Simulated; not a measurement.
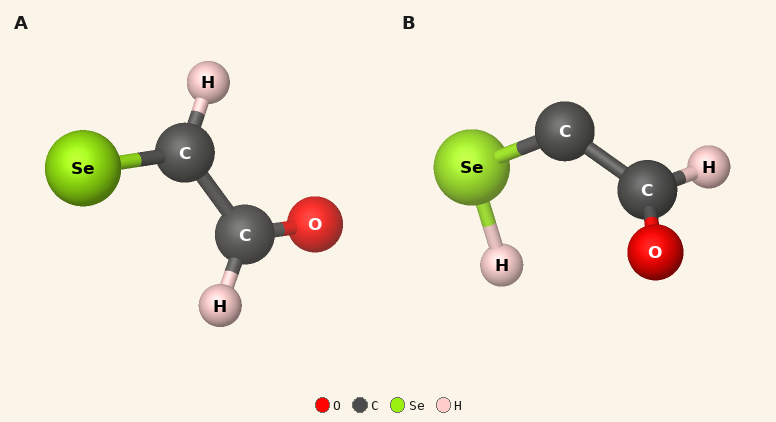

2 stationary structures of one formula. Geometries: PBE0-D4/def2-TZVP. Electronic energies: RHF-CCSD(T) (frozen core)/def2-TZVPP, without zero-point energy. No frequency run is at hand to confirm each as a minimum.

Question: Which structure is the most stable?

Answer: A is lowest (Cs); B lies 2.028 eV above it (C1).

Give E(B) − E(A) in eV at these levels too: r2SCAN-D4/def2-TZVPP; RHF-CCSD(T) (frozen core)/def2-TZVPP; ωB97M-V/def2-TZVPP; PBE0-D4/def2-TZVPP; PBE-D4/def2-TZVPP; B3LYP-D4/def2-TZVPP; PBE0-D4/def2-TZVP.

```
                               level  E(B) − E(A) (eV)
                r2SCAN-D4/def2-TZVPP            +1.800
RHF-CCSD(T) (frozen core)/def2-TZVPP            +2.028
                  ωB97M-V/def2-TZVPP            +1.890
                  PBE0-D4/def2-TZVPP            +1.879
                   PBE-D4/def2-TZVPP            +1.785
                 B3LYP-D4/def2-TZVPP            +1.869
                   PBE0-D4/def2-TZVP            +1.878
```

Run times: 14 timed runs behind this (inputs of 6 atoms) needed 1.9 to 69 s of wall time each (median 4.4 s), on 2 threads of Arm Neoverse V1. The hosts were shared with other jobs. The program was a development build.
